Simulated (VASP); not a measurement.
# Gap, carriers and strain in TiGe, part 2 of 3

Aim: the gap of TiGe, the masses at its band edges and their response to strain. The cell is generated by rule, not measured, and may not be a known phase.

VASP 6.6.1, plane waves and PAW; the level of theory is named at each step.

So far. Step 3 (Bands on a dense mesh): Of the bands kept, 4 cross the Fermi level on this path.

The structure was built from a prototype and need not be the compound's stable phase.

### 4. Bands with spin-orbit coupling

This step: PBEsol, spin-orbit coupling; plane waves and PAW (Ti_sv, Ge_d); invented cell (VASP 6.6.1).

Spin-orbit coupling can split and shift the band edges, more so for heavy elements, so the bands are solved again with spinors.

INCAR reads:

```
SYSTEM = TiGe
PREC = Accurate
ENCUT = 410
EDIFF = 1E-06
NELM = 100
ISMEAR = 0
SIGMA = 0.02
LREAL = .FALSE.
ALGO = Normal
GGA = PS
LNONCOLLINEAR = .TRUE.
MAGMOM = 0 0 0 0 0 0
NBANDS = 38
GGA_COMPAT = .FALSE.
LASPH = .TRUE.
LSORBIT = .TRUE.
LMAXMIX = 4
LORBIT = 11
LWAVE = .FALSE.
LCHARG = .FALSE.
KPAR = 4
ISIF = 2
```

POSCAR reads:

```
TiGe
1.0
    0.0000000000      2.7050000000      2.7050000000
    2.7050000000      0.0000000000      2.7050000000
    2.7050000000      2.7050000000      0.0000000000
Ti Ge
1 1
Direct
    0.0000000000      0.0000000000      0.0000000000
    0.5000000000      0.5000000000      0.5000000000
```

KPOINTS reads:

```
Automatic mesh
0
Gamma
10 10 10
0 0 0
```

KPOINTS_OPT reads:

```
Line mode
16
Line-mode
Reciprocal
  0.00000000   0.00000000   0.00000000 GAMMA
  0.50000000   0.00000000   0.50000000 X

  0.50000000   0.00000000   0.50000000 X
  0.50000000   0.25000000   0.75000000 W

  0.50000000   0.25000000   0.75000000 W
  0.37500000   0.37500000   0.75000000 K

  0.37500000   0.37500000   0.75000000 K
  0.00000000   0.00000000   0.00000000 GAMMA

  0.00000000   0.00000000   0.00000000 GAMMA
  0.50000000   0.50000000   0.50000000 L

  0.50000000   0.50000000   0.50000000 L
  0.62500000   0.25000000   0.62500000 U

  0.62500000   0.25000000   0.62500000 U
  0.50000000   0.25000000   0.75000000 W

  0.50000000   0.25000000   0.75000000 W
  0.50000000   0.50000000   0.50000000 L

  0.50000000   0.50000000   0.50000000 L
  0.37500000   0.37500000   0.75000000 K

  0.62500000   0.25000000   0.62500000 U
  0.50000000   0.00000000   0.50000000 X
```

PAW data sets: Ti_sv and Ge_d (PBE family, release 64).

Started as:

```sh
$ mpirun -np 4 vasp_ncl
```

The log of the run:

```text
[... set-up lines as in an earlier step ...]
 entering main loop
       N       E                     dE             d eps       ncg     rms          rms(c)
DAV:   1     0.261350754299E+03    0.26135E+03   -0.10982E+04  4446   0.273E+03
DAV:   2     0.276603890742E+02   -0.23369E+03   -0.22499E+03  3572   0.679E+02
DAV:   3    -0.135477648723E+02   -0.41208E+02   -0.40493E+02  4604   0.184E+02
DAV:   4    -0.168594241320E+02   -0.33117E+01   -0.32702E+01  5162   0.520E+01
DAV:   5    -0.169984306340E+02   -0.13901E+00   -0.13895E+00  4652   0.903E+00    0.110E+01
DAV:   6    -0.145135647512E+02    0.24849E+01   -0.12801E+01  4232   0.350E+01    0.552E+00
DAV:   7    -0.141098839558E+02    0.40368E+00   -0.30889E+00  3930   0.201E+01    0.241E+00
DAV:   8    -0.140698544908E+02    0.40029E-01   -0.31036E-01  3982   0.658E+00    0.997E-01
DAV:   9    -0.140593282718E+02    0.10526E-01   -0.43914E-02  4458   0.250E+00    0.243E-01
DAV:  10    -0.140599438219E+02   -0.61555E-03   -0.43261E-03  4754   0.855E-01    0.109E-01
DAV:  11    -0.140598987341E+02    0.45088E-04   -0.17422E-04  4480   0.117E-01    0.524E-02
DAV:  12    -0.140598859720E+02    0.12762E-04   -0.23188E-05  4700   0.475E-02    0.182E-02
DAV:  13    -0.140598864396E+02   -0.46762E-06   -0.44492E-06  4120   0.229E-02
   1 F= -.14059886E+02 E0= -.14059774E+02  d E =-.225058E-03  mag=     0.0000    -0.0000     0.0000
 Start KPOINTS_OPT (optional k-point list driver)
k-point batch [1-47\160]
       N       E                     dE             ncg
DAV:   1    -0.669793251151E+04   -0.39153E+05     4412
DAV:   2    -0.175666859578E+05   -0.10869E+05     3596
DAV:   3    -0.194354371613E+05   -0.18688E+04     4552
DAV:   4    -0.195757955626E+05   -0.14036E+03     4882
DAV:   5    -0.195832459643E+05   -0.74504E+01     4430
DAV:   6    -0.195833839964E+05   -0.13803E+00     4348
DAV:   7    -0.195833895480E+05   -0.55516E-02     4798
DAV:   8    -0.195833896653E+05   -0.11730E-03     4236
DAV:   9    -0.195833896707E+05   -0.53364E-05     3246
DAV:  10    -0.195833896709E+05   -0.27076E-06     2570
[...]
k-point batch [142-160\160]
       N       E                     dE             ncg
DAV:   1     0.183902717802E+05   -0.19057E+05     1782
DAV:   2     0.140674239425E+05   -0.43228E+04     1456
DAV:   3     0.133279759703E+05   -0.73945E+03     1838
DAV:   4     0.132784260218E+05   -0.49550E+02     2056
DAV:   5     0.132756499249E+05   -0.27761E+01     1680
DAV:   6     0.132756034658E+05   -0.46459E-01     1700
DAV:   7     0.132756014221E+05   -0.20436E-02     1842
DAV:   8     0.132756013808E+05   -0.41292E-04     1712
DAV:   9     0.132756013790E+05   -0.18166E-05     1256
DAV:  10     0.132756013789E+05   -0.10009E-06     1028
```

It took 1.8 min on 4 MPI ranks of AMD EPYC 7R43, shared host; peak memory 1.2 GiB.

Parts of OUTCAR (step 4):

```text
The static configuration has the point symmetry O_h .

 Found     47 irreducible k-points:

   k-points           NKPTS =     47   k-points in BZ     NKDIM =     47   number of bands    NBANDS=     38

   NELECT =      26.0000    total number of electrons

 E-fermi :   6.2523

 k-point     1 :       0.0000    0.0000    0.0000
  band No.  band energies     occupation
    ...
     16     -17.2736      1.00000
     17     -17.2561      1.00000
     18     -17.2561      1.00000
     19      -3.9066      1.00000
     20      -3.9066      1.00000
     21       6.3486      0.00000
     22       6.3486      0.00000
     23       6.3486      0.00000
     24       6.3486      0.00000
     25       6.3748      0.00000
    ...

 k-point     2 :       0.1000    0.0000    0.0000
  band No.  band energies     occupation
    ...
     22       6.0409      1.00000
     23       6.2400      0.80734
     24       6.2400      0.80733
     25       6.2478      0.62408
     26       6.2478      0.62408
     27       6.5403      0.00000
     28       6.5403      0.00000
     29       6.5585      0.00000
     30       6.5585      0.00000
     31       8.5150      0.00000
    ...

  Total       -3.5359586     -3.5359586     -3.5359586     -0.0000000      0.0000000      0.0000000
  in kB     -143.1152632   -143.1152632   -143.1152632     -0.0000000      0.0000000      0.0000000
  external PRESSURE =    -143.1152632 kB  Pullay stress =       0.0000000 kB

 POSITION                                       TOTAL-FORCE (eV/Angst)
 -----------------------------------------------------------------------------------
      0.00000      0.00000      0.00000         0.000000      0.000000      0.000000
      2.70500      2.70500      2.70500        -0.000000      0.000000     -0.000000
 -----------------------------------------------------------------------------------
    total drift:                                0.000000      0.000000      0.000000

  FREE ENERGIE OF THE ION-ELECTRON SYSTEM (eV)
  ---------------------------------------------------
  free  energy   TOTEN  =       -14.0598864396 eV

  energy  without entropy=      -14.0596613818  energy(sigma->0) =      -14.05977391

 Spin-Orbit-Coupling matrix elements
 Ion:    1  E_soc:     -0.0124473
 Ion:    2  E_soc:     -0.0207855

 total charge
# of ion       s       p       d       tot
------------------------------------------
    1        2.147   6.079   1.878  10.103
    2        1.151   1.264   9.992  12.406
--------------------------------------------------
tot          3.297   7.342  11.869  22.509

 magnetization (x)
# of ion       s       p       d       tot
------------------------------------------
    1        0.000   0.000  -0.000  -0.000
    2        0.000   0.000   0.000   0.000
--------------------------------------------------
tot          0.000   0.000  -0.000   0.000

 magnetization (y)
# of ion       s       p       d       tot
------------------------------------------
    1        0.000   0.000   0.000   0.000
    2       -0.000   0.000   0.000  -0.000
--------------------------------------------------
tot         -0.000   0.000   0.000   0.000

 magnetization (z)
# of ion       s       p       d       tot
------------------------------------------
    1        0.000   0.000   0.000   0.000
    2        0.000  -0.000   0.000   0.000
--------------------------------------------------
tot          0.000   0.000   0.000   0.000

[... 7 parts as in an earlier step ...]

[... 5 further parts left out ...]
```

Numbers from this step:

* SCF cycles: 13
* bands: 38
* irreducible k-points: 47
* free energy (TOTEN): -14.06 eV
* energy at zero smearing: -14.06 eV
* Fermi energy: 6.252 eV
* pressure: -14.31 GPa

The spin moment in the PAW sphere vanishes on all atoms.

On-site spin-orbit energy by atom:

| atom | on-site spin-orbit energy (eV) |
| --- | --- |
| Ti1 | -0.0124 |
| Ge2 | -0.0208 |

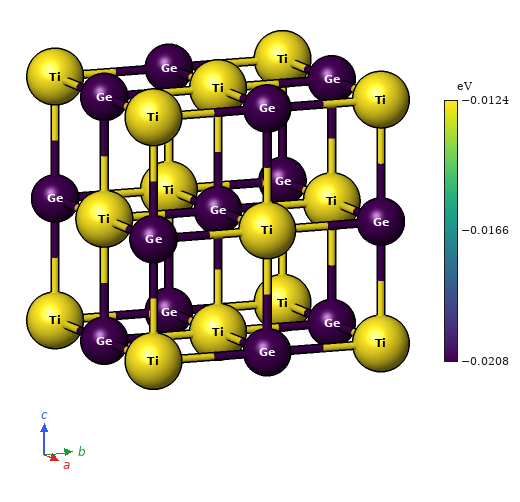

Atoms coloured by on-site spin-orbit energy. Some periodic images of atoms are drawn too.

Electronic bands along the path, in eV, zero at the Fermi level; # counts the bands kept:

| point | #3 | #4 | #5 | #6 | #7 | #8 | #9 | #10 |
| --- | --- | --- | --- | --- | --- | --- | --- | --- |
| Γ | 0.10 | 0.10 | 0.10 | 0.10 | 0.12 | 0.12 | 0.44 | 0.44 |
| X | -3.26 | -3.26 | -1.07 | -1.07 | 0.07 | 0.07 | 0.22 | 0.22 |
| W | -2.62 | -2.62 | -2.57 | -2.57 | -1.91 | -1.91 | 1.38 | 1.38 |
| K | -2.94 | -2.94 | -2.72 | -2.72 | -0.99 | -0.99 | 0.57 | 0.57 |
| Γ | 0.10 | 0.10 | 0.10 | 0.10 | 0.12 | 0.12 | 0.44 | 0.44 |
| L | -4.55 | -4.55 | -1.59 | -1.59 | -1.54 | -1.54 | 1.17 | 1.17 |
| U | -2.94 | -2.94 | -2.72 | -2.72 | -0.99 | -0.99 | 0.57 | 0.57 |
| W | -2.62 | -2.62 | -2.57 | -2.57 | -1.91 | -1.91 | 1.38 | 1.38 |
| L | -4.55 | -4.55 | -1.59 | -1.59 | -1.54 | -1.54 | 1.17 | 1.17 |
| K | -2.94 | -2.94 | -2.72 | -2.72 | -0.99 | -0.99 | 0.57 | 0.57 |
| jump to U | -2.94 | -2.94 | -2.72 | -2.72 | -0.99 | -0.99 | 0.57 | 0.57 |
| X | -3.26 | -3.26 | -1.07 | -1.07 | 0.07 | 0.07 | 0.22 | 0.22 |

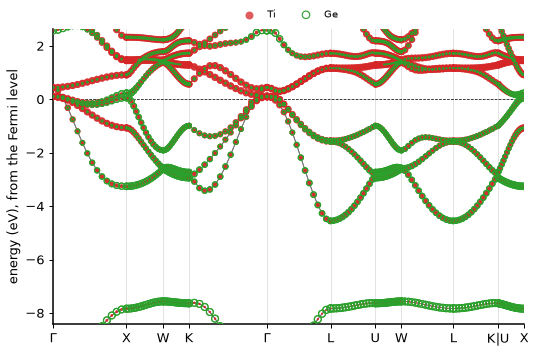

Electronic bands along the path; dots are coloured as in the legend, and their area grows with the weight.

### 5. Orbitals for bands with HSE06

This step: PBE; plane waves and PAW (Ti_sv, Ge_d); invented cell (VASP 6.6.1).

The hybrid starts from PBE orbitals, which saves many expensive cycles.

INCAR reads:

```
SYSTEM = TiGe
PREC = Accurate
ENCUT = 410
EDIFF = 1E-05
NELM = 100
ISMEAR = 0
SIGMA = 0.02
LREAL = .FALSE.
ALGO = Normal
GGA = PE
NBANDS = 19
LASPH = .TRUE.
LORBIT = 11
LWAVE = .TRUE.
LCHARG = .FALSE.
KPAR = 4
```

POSCAR is that of step 4.

KPOINTS reads:

```
Automatic mesh
0
Gamma
6 6 6
0 0 0
```

Started as:

```sh
$ mpirun -np 4 vasp_std
```

The log of the run:

```text
[banner, memory and clock lines left out]
running    4 mpi-ranks, on    1 nodes
 distrk:  each k-point on    1 cores,    4 groups
 distr:  one band on    1 cores,    1 groups

 POSCAR found type information on POSCAR TiGe
 POSCAR found :  2 types and       2 ions
 LDA part: xc-table for (Slater+PW92), standard interpolation
 POSCAR, INCAR and KPOINTS ok, starting setup
 FFT: planning ... GRIDC
 FFT: planning ... GRID_SOFT
 FFT: planning ... GRID
 WAVECAR not read
 entering main loop
       N       E                     dE             d eps       ncg     rms          rms(c)
DAV:   1     0.194077764642E+03    0.19408E+03   -0.12140E+04   657   0.270E+03
DAV:   2     0.667815201628E+01   -0.18740E+03   -0.18359E+03   611   0.534E+02
DAV:   3    -0.147565650524E+02   -0.21435E+02   -0.21114E+02   672   0.135E+02
DAV:   4    -0.158466787861E+02   -0.10901E+01   -0.10852E+01   872   0.295E+01
DAV:   5    -0.158685659756E+02   -0.21887E-01   -0.21862E-01   716   0.350E+00    0.106E+01
DAV:   6    -0.136118863455E+02    0.22567E+01   -0.17921E+01   684   0.339E+01    0.564E+00
DAV:   7    -0.131619073205E+02    0.44998E+00   -0.41952E+00   688   0.189E+01    0.220E+00
DAV:   8    -0.131436421657E+02    0.18265E-01   -0.46709E-01   665   0.652E+00    0.121E+00
DAV:   9    -0.131220367919E+02    0.21605E-01   -0.90655E-02   670   0.281E+00    0.226E-01
DAV:  10    -0.131229789007E+02   -0.94211E-03   -0.48605E-03   806   0.885E-01    0.150E-01
DAV:  11    -0.131227262711E+02    0.25263E-03   -0.59613E-04   693   0.190E-01    0.367E-02
DAV:  12    -0.131227288193E+02   -0.25482E-05   -0.38764E-05   675   0.593E-02
   1 F= -.13122729E+02 E0= -.13122392E+02  d E =-.674521E-03
 writing wavefunctions
```

It took 4.4 s on 4 MPI ranks; peak memory 0.51 GiB.

Parts of OUTCAR (step 5):

```text
   k-points           NKPTS =     16   k-points in BZ     NKDIM =     16   number of bands    NBANDS=     19

   NELECT =      26.0000    total number of electrons

 E-fermi :   6.3028

 k-point     1 :       0.0000    0.0000    0.0000
  band No.  band energies     occupation
    ...
      6     -17.4664      2.00000
      7     -17.4378      2.00000
      8     -17.4378      2.00000
      9     -17.4378      2.00000
     10      -3.7714      2.00000
     11       6.5162      0.00000
     12       6.5162      0.00000
     13       6.5162      0.00000
     14       6.8080      0.00000
     15       6.8080      0.00000
    ...

  Total       -2.6536373     -2.6536373     -2.6536373     -0.0000000     -0.0000000      0.0000000
  in kB     -107.4039697   -107.4039697   -107.4039697     -0.0000000     -0.0000000      0.0000000
  external PRESSURE =    -107.4039697 kB  Pullay stress =       0.0000000 kB

 POSITION                                       TOTAL-FORCE (eV/Angst)
 -----------------------------------------------------------------------------------
      0.00000      0.00000      0.00000         0.000000      0.000000      0.000000
      2.70500      2.70500      2.70500         0.000000     -0.000000     -0.000000
 -----------------------------------------------------------------------------------
    total drift:                                0.000000      0.000000      0.000000

  FREE ENERGIE OF THE ION-ELECTRON SYSTEM (eV)
  ---------------------------------------------------
  free  energy   TOTEN  =       -13.1227288193 eV

  energy  without entropy=      -13.1220542979  energy(sigma->0) =      -13.12239156

[... 6 parts as in an earlier step ...]

[... 10 further parts left out ...]
```

The k-mesh is coarse for a metal.

Numbers from this step:

```
SCF cycles              : 12
bands                   : 19
irreducible k-points    : 16
free energy (TOTEN)     : -13.12 eV
energy at zero smearing : -13.12 eV
Fermi energy            : 6.303 eV
pressure                : -10.74 GPa
```

The run ends at a pressure of -10.74 GPa.

[end of part 2 of 3]

[Lines on the potential files, build, host, timing and source positions are cut from VASP's logs without a mark.]

[Logs are printed without paths, hosts, clocks, repeated set-up lines and the standing remarks that a program may print on its own settings, such as how far it seeks lower states.]

[Hosts, paths, dates, database ids (printed as entryN), source tags and the programs' standing remarks are cut or masked in the printed files.]

[In band tables of VASP the shares of atoms and orbitals are scaled to a sum of 1 inside the atoms' spheres.]
